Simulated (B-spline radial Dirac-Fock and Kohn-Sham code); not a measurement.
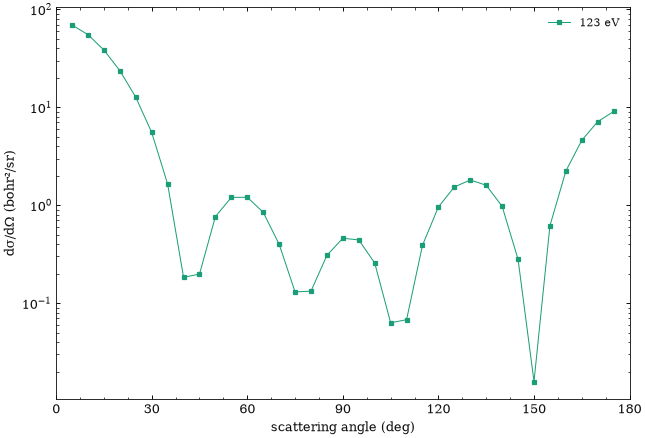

Fig. 1. Differential cross section for elastic electron scattering against angle at 123 eV, computed at the marked angles. The figure is for neutral copernicium. Method: Dirac partial waves in the static Dirac–Fock field with Furness–McCarthy exchange, no polarisation or absorption (computed with a radial B-spline solver).

What can be read from it?

At 123 eV the cross section is 69.3 bohr²/sr at 5°, 0.46 at 90° and 9.1 at 175°, with minima near 40°, 75°, 105° and 150°; the integral is 32.5 bohr². The model is rough under about 200 eV.
